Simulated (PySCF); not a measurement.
**Single-point calculation of C$_{13}$H$_{13}$Eu**

- system: C$_{13}$H$_{13}$Eu (Eu(Cp)(COT))
- method: RKS PBE0, Eu lcecp-1-SVP with ECP52, C def2-SVP, H def2-SVP; non-relativistic Hamiltonian with a scalar-relativistic core potential; density fitting (PySCF 2.14.0)

It belongs to a series of runs on one base structure; here: guess = smeared.

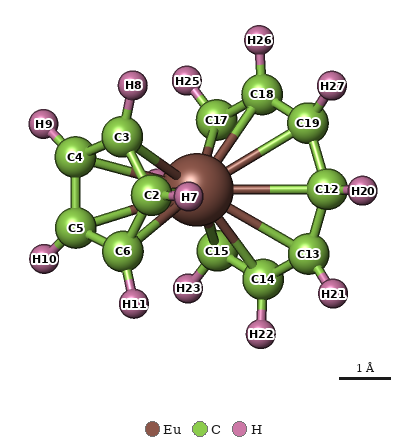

The input geometry (ball-and-stick view, seen at a tilt; atoms are numbered from 1 in the order of the input). Sticks mark near contacts. Bond lengths as drawn: C–C 1.42 Å, C–Eu 2.60 to 2.72 Å and C–H 1.09 Å.

## Summary

| quantity | value |
| --- | --- |
| outcome | converged |
| total energy | −537.630612 hartree |
| HOMO | −5.73 eV |
| LUMO | −0.66 eV |
| largest force (length of the vector) | 0.015 eV/Å |
| dipole moment | 1.20 D |
| hardware | 8 threads of Arm Neoverse V1, 24 GiB of memory available, shared host |
| wall time | 52 s (CPU time 6.9 min) |
| peak memory | 7.8 GiB |

## Remarks

Settings noted for this run: guess = smeared.

## The input
```python
mol = gto.M(atom='''
Eu     0.00044     0.00000     0.04341
C      1.20554     0.00000     2.48133
C      0.37242     1.14658     2.48080
C     -0.97538     0.70860     2.48009
C     -0.97538    -0.70860     2.48009
C      0.37242    -1.14658     2.48080
H      2.29618     0.00000     2.51032
H      0.70939     2.18387     2.50960
H     -1.85776     1.34967     2.50787
H     -1.85776    -1.34967     2.50787
H      0.70939    -2.18387     2.50960
C      1.85010     0.00000    -1.78717
C      1.30827    -1.30829    -1.78712
C      0.00006    -1.85008    -1.78675
C     -1.30827    -1.30826    -1.78627
C     -1.85002     0.00000    -1.78641
C     -1.30827     1.30826    -1.78627
C      0.00006     1.85008    -1.78675
C      1.30827     1.30829    -1.78712
H      2.94098     0.00000    -1.71193
H      2.07964    -2.07962    -1.71162
H      0.00007    -2.94094    -1.71100
H     -2.07960    -2.07960    -1.71044
H     -2.94086     0.00000    -1.71028
H     -2.07960     2.07960    -1.71044
H      0.00007     2.94094    -1.71100
H      2.07964     2.07962    -1.71162''',
    basis={'Eu': 'lcecp-1-SVP', 'C': 'def2-SVP', 'H': 'def2-SVP'},
    ecp={'Eu': 'lcecp-1-SVP'},
    charge=0, spin=0)
mf = dft.RKS(mol, xc='PBE0')
mf.grids.atom_grid = (50, 194)  # f atoms: at least (60, 302), unpruned
mf = mf.density_fit()  # Eu AutoAux, C def2-universal-JKFIT, H def2-universal-JKFIT
mf.conv_tol = 1e-08; mf.max_cycle = 55
mf.kernel(dm0)
```

The script is an equivalent of the set-up of the self-consistent field. The run itself was carried out by a driver, which started from the orbitals of the step before it where there was one and computed the further properties.

Launch command:
```bash
OMP_NUM_THREADS=8 python <driver script>
```

## Output
```
init E= -537.576046296747
  HOMO = -0.211616762813909  LUMO = -0.027418991257484  gap/eV = 5.01228
cycle= 1 E= -537.630262875491  delta_E= -0.0542  |g|= 0.0316  |ddm|= 0.301
  HOMO = -0.207836776574431  LUMO = -0.027198148145759  gap/eV = 4.91543
cycle= 2 E= -537.629750357808  delta_E= 0.000513  |g|= 0.052  |ddm|= 0.119
  HOMO = -0.209987489398371  LUMO = -0.0242035798432259  gap/eV = 5.05544
cycle= 3 E= -537.630610617218  delta_E= -0.00086  |g|= 0.00256  |ddm|= 0.0731
  HOMO = -0.210447627435023  LUMO = -0.0245462670535694  gap/eV = 5.05863
cycle= 4 E= -537.630612121243  delta_E= -1.5e-06  |g|= 0.000948  |ddm|= 0.00548
  HOMO = -0.210412124184115  LUMO = -0.0244146984075755  gap/eV = 5.06125
cycle= 5 E= -537.630612378765  delta_E= -2.58e-07  |g|= 0.000184  |ddm|= 0.00195
  HOMO = -0.210427557661988  LUMO = -0.0244334663400974  gap/eV = 5.06116
cycle= 6 E= -537.630612388286  delta_E= -9.52e-09  |g|= 3.54e-05  |ddm|= 0.000387
  HOMO = -0.210421285645727  LUMO = -0.0244292688814447  gap/eV = 5.06110
```

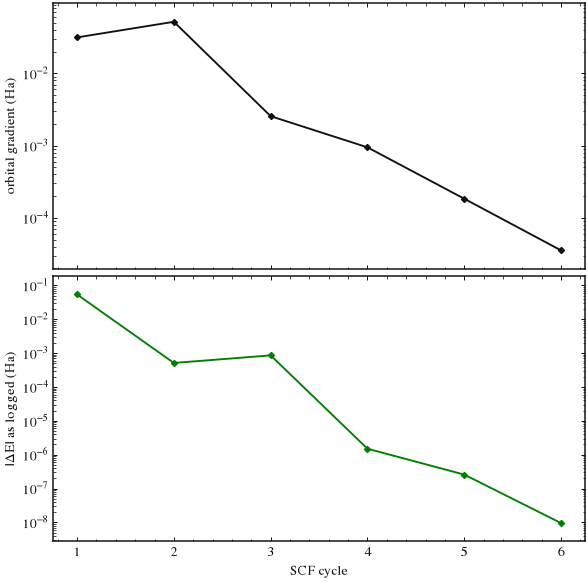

Convergence of the self-consistent field: orbital gradient and size of the energy change against the SCF cycle. The residual falls almost steadily, with no more than small rises.

```
Extra cycle  E= -537.630612388056  delta_E= 2.29e-10  |g|= 4.78e-05  |ddm|= 0.000128
converged SCF energy = -537.630612388056
```

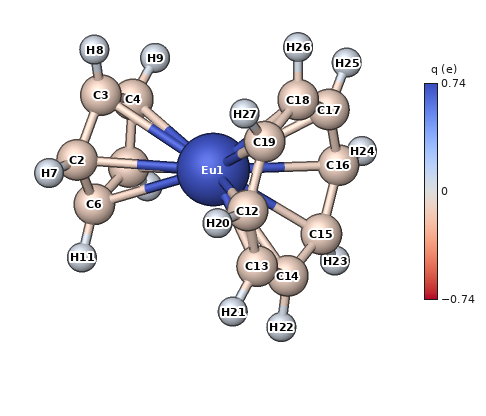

Mulliken charges, as the colour of each atom (ball-and-stick view, seen at a tilt; atoms are numbered from 1 in the order of the input; Mulliken charges depend strongly on the basis). By element: Eu +0.71, C −0.11 and H +0.05 to +0.06 e.
